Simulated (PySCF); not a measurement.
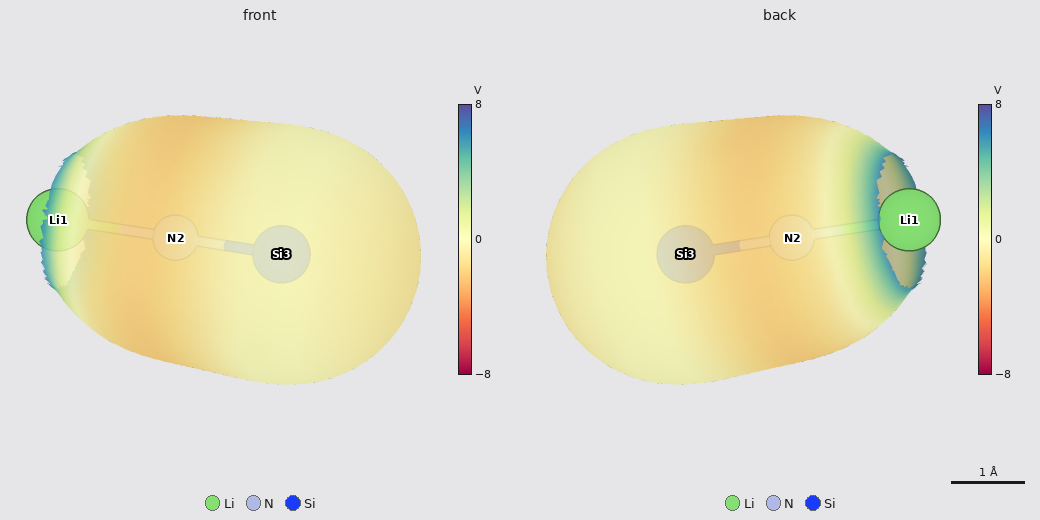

LiNSi (SMILES [Li][N]=[Si]). The electrostatic potential painted on the density surface at 0.004 e/bohr³, seen from the front and from behind; red is negative and blue positive.

Geometry: B3LYP-D4/def2-TZVP.

Method: Gaussian-basis quantum chemistry of an isolated molecule with PySCF, energy and nuclear gradient, functional PBE0 in PySCF.

```xyz
3

Li    0.3959    0.1299    0.9668
N     0.6019   -1.0707   -0.2804
Si    0.7840   -2.1498   -1.4116
```

Which sites attract a positive test charge, and which a negative one?

Answer. A positive charge is drawn to the negative regions and a negative charge to the positive ones. The most negative region (about −2.0 V) lies over N2 and Si3, the most positive (about +6.0 V) over Li1.

What dipole moment does the calculation give?

Answer. Its dipole moment is 5.92 D.

Run time: the PySCF run behind this (3 atoms in its input) took 4.5 s (wall time) on 2 threads of Arm Neoverse V1. The host was shared with other jobs, which can slow a run.
